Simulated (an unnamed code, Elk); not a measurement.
# Na2IF: X-ray structure factors from the self-consistent density

Structure refinements treat a crystal as free atoms side by side. For a made-up structure of Na2IF (cell and positions from a PBE relaxation) the runs below show what the calculated density changes in F(hkl).

Method: DFT, PBE, all-electron APW+lo, Dirac cores, scalar-relativistic bands, static density, no spin, in Elk 11.2.3 (patched build).

The structure was built from a prototype and need not be the compound's stable phase.

## Step 1: Set-up

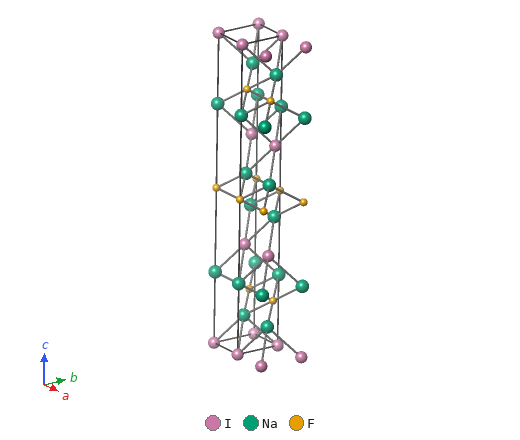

The starting structure, seen slightly off an axis (iodine pink, sodium teal, fluorine orange). 2×1×1 cells are drawn. This picture shows the conventional cell, with its axes. Bonds to atoms that aren't drawn are left out. Some periodic images of atoms are drawn too.

## Step 2: Ground state and structure factors

An all-electron density is needed, since X-rays see the cores too. Task 0 finds the density and task 195 Fourier-transforms it; tshift is off so that phases refer to the origin typed.

elk.in

```
tasks
  0
  195

xctype
  20

spinpol
  .false.

rgkmax
  7.0

gmaxvr
  14.0

lmaxo
  7

lmaxapw
  8

swidth
  0.002

tshift
  .false.

ramdisk
  .false.

hmaxvr
  5.5

maxscl
  120

epspot
  1e-06

sppath
  './'

avec
  3.80725110882 2.19811745222 12.46467653104
  -3.80725110882 2.19811745222 12.46467653104
  -0.00000000000 -4.39623490543 12.46467653087

atoms
  3
  'I.in'
  1
  0.0000000000 0.0000000000 0.0000000000   0.000000 0.000000 0.000000
  'Na.in'
  2
  0.7713723975 0.7713723975 0.7713723975   0.000000 0.000000 0.000000
  0.2286276025 0.2286276025 0.2286276025   0.000000 0.000000 0.000000
  'F.in'
  1
  0.5000000000 0.5000000000 0.5000000000   0.000000 0.000000 0.000000

ngridk
  7 7 7
```

Run with:

```bash
$ OMP_NUM_THREADS=4 elk
```

Numbers of over 12 decimals in the logs are rounded to 6 here.

Log:

```text
┌─────────────────────────┐
│ Elk code version 11.2.3 │
└─────────────────────────┘

All units are atomic (Hartree, Bohr, etc.)

┌─────────────────────────────────────────────────┐
│ Ground-state run starting from atomic densities │
└─────────────────────────────────────────────────┘

Lattice vectors :
   3.807251109       2.198117452       12.46467653
  -3.807251109       2.198117452       12.46467653
  -0.000000000      -4.396234905       12.46467653

Reciprocal lattice vectors :
  0.8251603490      0.4764065496      0.1680264303
 -0.8251603490      0.4764065496      0.1680264303
  0.6153815104E-17 -0.9528130992      0.1680264303

Unit cell volume      :    625.8851960
Brillouin zone volume :   0.3963190295

Muffin-tin inner radius fraction :   0.1000000000E-01

Nuclei treated as point charges

Species : 1 (I)
 parameters loaded from : I.in
 name : iodine
 nuclear charge    :   -53.00000000
 electronic charge :    53.00000000
 atomic mass :    231332.6972
 muffin-tin radius :    2.600000000
 number of radial points in muffin-tin :   1193
 inner part over the whole radius :   0.9964907323E-02
 number on inner part of muffin-tin    :    851
 approximate nuclear radius :   0.9002358621E-04
 number of mesh points to nuclear radius :    431
 atomic positions (lattice), magnetic fields (Cartesian) :
  1 :   0.00000000  0.00000000  0.00000000    0.00000000  0.00000000  0.00000000

Species : 2 (Na)
 parameters loaded from : Na.in
 name : sodium
 nuclear charge    :   -11.00000000
 electronic charge :    11.00000000
 atomic mass :    41907.78703
 muffin-tin radius :    2.200000000
 number of radial points in muffin-tin :    793
 inner part over the whole radius :   0.9883648912E-02
 number on inner part of muffin-tin    :    551
 approximate nuclear radius :   0.5574345702E-04
 number of mesh points to nuclear radius :    238
 atomic positions (lattice), magnetic fields (Cartesian) :
  1 :  -0.22862760 -0.22862760 -0.22862760    0.00000000  0.00000000  0.00000000
  2 :   0.22862760  0.22862760  0.22862760    0.00000000  0.00000000  0.00000000

Species : 3 (F)
 parameters loaded from : F.in
 name : fluorine
 nuclear charge    :   -9.000000000
 electronic charge :    9.000000000
 atomic mass :    34631.97045
 muffin-tin radius :    2.000000000
 number of radial points in muffin-tin :    593
 inner part over the whole radius :   0.9949055222E-02
 number on inner part of muffin-tin    :    410
 approximate nuclear radius :   0.5278478738E-04
 number of mesh points to nuclear radius :    175
 atomic positions (lattice), magnetic fields (Cartesian) :
  1 :   0.50000000  0.50000000  0.50000000    0.00000000  0.00000000  0.00000000

Total number of atoms per unit cell :    4
Total muffin-tin volume :    196.3369745
 ratio of muffin-tin to unit cell volume :   0.3136948689

Spin treatment :
 spin-unpolarised

Number of Bravais lattice symmetries :   12
Number of crystal symmetries         :   12
Crystal has inversion symmetry
Real symmetric eigensolver will be used

k-point grid :      7     7     7
k-point offset :    0.000000000       0.000000000       0.000000000
k-point set is reduced with full crystal symmetry group
Total number of k-points :       44

Muffin-tin radius times maximum |G+k| :    7.000000000
 using average radius
Maximum |G+k| for APW functions       :    3.111111111
Maximum (1/2)|G+k|²                   :    4.839506173
Maximum |G| for potential and density :    14.00000000
Constant for pseudocharge density :    9
 order of it for each species :   16  16  16
 order of it for pair densities of each species (exact exchange by exxq0 0: 17) :   13   9   6
Radial integration step length :    1

G-vector grid sizes :     60    60    60
Number of G-vectors :    28849

Maximum angular momentum used for
 APW functions            :    8
 outer part of muffin-tin :    7
 inner part of muffin-tin :    2

Total nuclear charge    :   -84.00000000
Total core charge       :    42.00000000
Total valence charge    :    42.00000000
[...]
electron entropic           :    -0.52448302101113E-09
 total energy                :     -7544.7971534717

Density of states at Fermi energy :   0.8092699384E-05
 (states/Hartree/unit cell)

Estimated indirect band gap :   0.5951658452E-01
 from k-point 1 to k-point 1
Estimated direct band gap   :   0.5951658452E-01
 at k-point 1

Charges :
 core                        :    42.00000000
 valence                     :    42.00000000
 interstitial                :    3.783304681
 muffin-tins (core leakage)
  species : 1 (I)
   atom 1                    :    50.99547396     (  0.2024900079E-03)
  species : 2 (Na)
   atom 1                    :    9.999521542     ( -0.9715865223E-07)
[...]
species : 3 (F)
[...]
total in muffin-tins        :    80.21669532
 total calculated charge     :    83.99970536
 total charge                :    84.00000000
 error                       :   0.2946419984E-03

RMS change in Kohn-Sham potential (target) :   0.7879795541     (  0.1000000000E-05)
Absolute change in total energy (target)   :   0.4281431608     (  0.1000000000E-03)

[... loops 3 to 14 left out ...]

┌──────────────────┐
│ Loop number : 15 │
└──────────────────┘

Energies :
 Fermi                       :     0.89137431418541E-01
 sum of occupied eigenvalues :     -4558.8307513729
 electron kinetic            :      7970.4281389809
 core electron kinetic       :      7655.7659430077
 Coulomb                     :     -15293.531169939
 Coulomb potential           :     -12241.536596643
 nuclear-nuclear             :     -636.85010599137
 electron-nuclear            :     -17081.988350393
 Hartree                     :      2425.3072864451
 Madelung                    :     -9172.7628716175
 xc potential                :     -287.72229371046
 exchange                    :     -216.94532637247
 correlation                 :     -3.958652
 electron entropic           :    -0.48881780913267E-10
 total energy                :     -7544.0070094826

Density of states at Fermi energy :   0.6493332059E-06
 (states/Hartree/unit cell)

Estimated indirect band gap :   0.6957462907E-01
 from k-point 1 to k-point 1
Estimated direct band gap   :   0.6957462907E-01
 at k-point 1

Charges :
 core                        :    42.00000000
 valence                     :    42.00000000
 interstitial                :    3.976986947
 muffin-tins (core leakage)
  species : 1 (I)
[...]
species : 2 (Na)
[...]
species : 3 (F)
[...]
total in muffin-tins        :    80.02301305
 total calculated charge     :    83.99970347
 total charge                :    84.00000000
 error                       :   0.2965289440E-03

RMS change in Kohn-Sham potential (target) :   0.1248432648E-06 (  0.1000000000E-05)
Absolute change in total energy (target)   :   0.3374126845E-04 (  0.1000000000E-03)

Convergence targets achieved

┌──────────────────┐
│ Loop number : 16 │
└──────────────────┘

Energies :
 Fermi                       :     0.89137384723654E-01
 sum of occupied eigenvalues :     -4558.8307525784
 electron kinetic            :      7970.4281378875
 core electron kinetic       :      7655.7659429223
 Coulomb                     :     -15293.531168770
 Coulomb potential           :     -12241.536596276
 nuclear-nuclear             :     -636.85010599137
 electron-nuclear            :     -17081.988348381
 Hartree                     :      2425.3072856024
 Madelung                    :     -9172.7628706314
 xc potential                :     -287.72229418968
 exchange                    :     -216.94532630456
 correlation                 :     -3.958652
 electron entropic           :    -0.48881620453134E-10
 total energy                :     -7544.0070093397

Density of states at Fermi energy :   0.6493308775E-06
 (states/Hartree/unit cell)

Estimated indirect band gap :   0.6957464380E-01
 from k-point 1 to k-point 1
Estimated direct band gap   :   0.6957464380E-01
 at k-point 1

Charges :
 core                        :    42.00000000
 valence                     :    42.00000000
 interstitial                :    3.976986935
 muffin-tins (core leakage)
  species : 1 (I)
[...]
species : 2 (Na)
   atom 1                    :    10.01886906     ( -0.9715865934E-07)
   atom 2                    :    10.01886906     ( -0.9715865934E-07)
  species : 3 (F)
   atom 1                    :    8.953401794     ( -0.2954234262E-06)
 total in muffin-tins        :    80.02301306
 total calculated charge     :    83.99970347
 total charge                :    84.00000000
 error                       :   0.2965289583E-03

┌──────────────────────────────┐
│ Self-consistent loop stopped │
└──────────────────────────────┘

Warning : core states of species 1 leak from the muffin-tin :   0.2017759416E-03

Wrote STATE.OUT
```

Wall time 35 s (4 threads of Arm Neoverse V1, shared host); peak memory 0.2 GiB.

SFACRHO.OUT:

```text

h k l indices transformed by vhmat matrix:
   1.000000000       0.000000000       0.000000000    
   0.000000000       1.000000000       0.000000000    
   0.000000000       0.000000000       1.000000000    

      h      k      l  multipl.   |H|            Re(F)            Im(F)           |F|

      0      0      0      1   0.0000000       84.000001     -0.58058898E-17   84.000001    
      1      1      1      2  0.50407929       34.132561      0.35336837E-14   34.132561    
      0      0      1      6  0.96751521       40.607729     -0.87308634E-15   40.607729    
     -2     -2     -2      2   1.0081586       41.034582     -0.73836189E-14   41.034582    
      0     -1     -1      6   1.0103387       36.208779     -0.12076930E-13   36.208779    
      2      1      1      6   1.1660098       66.295481     -0.96761793E-14   66.295481    
      2      2      1      6   1.2703050       46.344749     -0.14016616E-14   46.344749    
      3      3      3      2   1.5122379       49.046919     -0.39321352E-13   49.046919    
     -2     -2     -3      6   1.5136922       21.438253     -0.77755579E-14   21.438253    
      2      3      3      6   1.6476520       52.621454     -0.12661558E-13   52.621454    
      1      0     -1      6   1.6503207       60.573292     -0.27286800E-14   60.573292    
      0     -2     -1     12   1.7255881       27.164975     -0.51375026E-14   27.164975    
     -1      1     -1      6   1.9130196       33.876909     -0.30529383E-15   33.876909    
      3      4      3      6   1.9316161       39.190712      0.18654628E-13   39.190712    
     -3     -2     -1     12   1.9338930       32.621775     -0.37096753E-14   32.621775    
      0      0     -2      6   1.9350304       28.806734     -0.30247299E-14   28.806734    
      4      4      4      2   2.0163172       40.920494     -0.81512888E-14   40.920494    
      0      2      2      6   2.0206774       53.097698     -0.56693883E-14   53.097698
```

Elk indexes on the primitive cell of elk.in and gives |H| = 4π sin θ/λ in inverse bohr. Below, one row stands for each form hkl of the conventional cell (m members, Friedel mates merged), F is for one primitive cell and the density is static (no thermal factor). Free-atom factors are Waasmaier and Kirfel's, and R is Σm||F|−|F'||/Σm|F|.

| hkl | m | sin θ/λ (Å⁻¹) | abs F, DFT | neutral atoms | diff. | ions | diff. |
| --- | --- | --- | --- | --- | --- | --- | --- |
| 003 | 2 | 0.076 | 34.133 | 34.075 | +0.058 | 34.108 | +0.025 |
| 101 | 6 | 0.145 | 40.608 | 40.818 | -0.210 | 40.392 | +0.216 |
| 006 | 2 | 0.152 | 41.035 | 40.660 | +0.375 | 41.043 | -0.009 |
| 012 | 6 | 0.152 | 36.209 | 35.752 | +0.456 | 36.129 | +0.080 |
| 104 | 6 | 0.175 | 66.296 | 66.010 | +0.286 | 66.307 | -0.012 |
| 015 | 6 | 0.191 | 46.345 | 46.587 | -0.242 | 46.316 | +0.029 |
| 009 | 2 | 0.227 | 49.047 | 49.279 | -0.232 | 49.128 | -0.081 |
| 107 | 6 | 0.228 | 21.438 | 21.558 | -0.119 | 21.309 | +0.129 |
| 018 | 6 | 0.248 | 52.621 | 52.635 | -0.014 | 52.693 | -0.071 |
| 110 | 6 | 0.248 | 60.573 | 60.612 | -0.039 | 60.693 | -0.120 |
| 113 | 12 | 0.260 | 27.165 | 27.237 | -0.072 | 27.101 | +0.064 |
| 021 | 6 | 0.288 | 33.877 | 33.949 | -0.072 | 33.891 | -0.014 |
| 1 0 10 | 6 | 0.290 | 39.191 | 39.181 | +0.009 | 39.168 | +0.023 |
| 116 | 12 | 0.291 | 32.622 | 32.611 | +0.011 | 32.584 | +0.038 |
| 202 | 6 | 0.291 | 28.807 | 28.793 | +0.014 | 28.759 | +0.048 |
| 0 0 12 | 2 | 0.303 | 40.920 | 40.965 | -0.044 | 40.949 | -0.028 |
| 024 | 6 | 0.304 | 53.098 | 53.205 | -0.107 | 53.210 | -0.112 |
| 0 1 11 | 6 | 0.313 | 17.873 | 17.851 | +0.021 | 17.808 | +0.065 |
| 205 | 6 | 0.313 | 39.454 | 39.485 | -0.031 | 39.476 | -0.022 |
| 119 | 12 | 0.337 | 42.201 | 42.243 | -0.042 | 42.263 | -0.062 |
| 027 | 6 | 0.337 | 20.134 | 20.126 | +0.008 | 20.120 | +0.015 |
| 208 | 6 | 0.351 | 44.414 | 44.453 | -0.039 | 44.430 | -0.016 |

The ions are Na+, I− and F−, by formal charge.

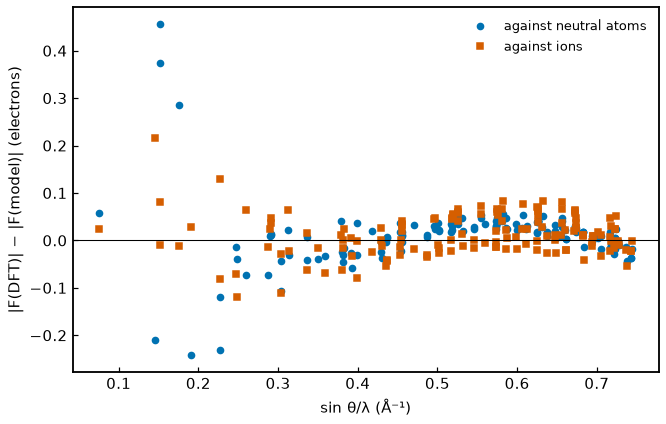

Difference between the calculated structure factors and the independent-atom ones.

## Step 3: The highest occupied states alone

An energy window below the Fermi level keeps the highest occupied states, to see at which angles they scatter; shallow core shells can lie inside it and anion s states outside. No new self-consistency is needed.

Edit elk.in of step 2 so:

```diff
@@ -1,3 +1,2 @@
 tasks
-  0
   195
@@ -40,2 +39,5 @@
 
+wsfac
+  -0.278360 0.389140
+
 sppath
```

Run with:

```bash
$ OMP_NUM_THREADS=4 elk
```

Log:

```text
┌─────────────────────────────────┐
│ Elk code version 11.2.3 started │
└─────────────────────────────────┘

Info(readinput): the functional depends on the density's gradient
 muffin-tin radial points multiplied by    2.00000
 (not where nrmtscf is given)

┌────────────────────┐
│ Current task : 195 │
└────────────────────┘

Info(sfacrho): density structure factors written to SFACRHO.OUT

 Energy window :  -0.2783600000      0.3891400000

┌──────────────────┐
│ Elk code stopped │
└──────────────────┘
```

Elapsed: 10 s, on 4 threads; peak memory 0.16 GiB.

States within 10 eV below the Fermi level hold 12.00 electrons; any levels below the window count with the cores. Their amplitudes can exceed the total, where window and core parts have opposite phase:

| hkl | sin θ/λ (Å⁻¹) | abs F, window | abs F, all |
| --- | --- | --- | --- |
| 003 | 0.076 | 1.255 | 34.133 |
| 101 | 0.145 | 2.584 | 40.608 |
| 006 | 0.152 | 5.772 | 41.035 |
| 012 | 0.152 | 5.816 | 36.209 |
| 104 | 0.175 | 4.887 | 66.296 |
| 015 | 0.191 | 3.060 | 46.345 |
| 009 | 0.227 | 3.056 | 49.047 |
| 107 | 0.228 | 3.018 | 21.438 |
| 018 | 0.248 | 2.781 | 52.621 |
| 110 | 0.248 | 2.761 | 60.573 |

## Step 4: Another try

In this try the input is made faulty on purpose, to show what that does.

The input is changed as shown.

Edit elk.in of step 3 so:

```diff
@@ -1,2 +1,3 @@
 tasks
+  0
   195
@@ -10,3 +11,3 @@
 rgkmax
-  7.0
+  3.5
 
@@ -34,3 +35,3 @@
 maxscl
-  120
+  60
 
@@ -38,5 +39,2 @@
   1e-06
-
-wsfac
-  -0.278360 0.389140
```

Run with:

```bash
$ OMP_NUM_THREADS=4 elk
```

Log:

```text
┌─────────────────────────┐
│ Elk code version 11.2.3 │
└─────────────────────────┘

All units are atomic (Hartree, Bohr, etc.)

┌─────────────────────────────────────────────────┐
│ Ground-state run starting from atomic densities │
└─────────────────────────────────────────────────┘

Lattice vectors :
   3.807251109       2.198117452       12.46467653
  -3.807251109       2.198117452       12.46467653
  -0.000000000      -4.396234905       12.46467653

Reciprocal lattice vectors :
  0.8251603490      0.4764065496      0.1680264303
[...]
muffin-tins (core leakage)
  species : 1 (I)
[...]
species : 2 (Na)
[...]
atom 2                    :    10.00635373     ( -0.9715865490E-07)
  species : 3 (F)
   atom 1                    :    8.642794804     ( -0.2954229967E-06)
 total in muffin-tins        :    79.38587568
 total calculated charge     :    83.99981915
 total charge                :    84.00000000
 error                       :   0.1808493516E-03

┌──────────────────────────────┐
│ Self-consistent loop stopped │
└──────────────────────────────┘

Warning : core states of species 1 leak from the muffin-tin :   0.2000091109E-03

Wrote STATE.OUT
[key lines of the parts left out:]
total energy                :     -7543.3343848184
```

The job ended after 25 s (4 threads; peak memory 0.19 GiB; 57 s of CPU time).

The run finished. A setting was moved off its sound value on purpose, so it serves as a test and not as the result.

The fault put into the input: a cutoff far too low.

Its structure factors differ from the first run's by R = 0.2 %.

[end of part 1 of 2]

[Logs are printed without paths, hosts, clocks, repeated set-up lines and the standing remarks that a program may print on its own settings, such as how far it seeks lower states.]

[Hosts, paths, dates, database ids (printed as entryN), source tags and the programs' standing remarks are cut or masked in the printed files.]
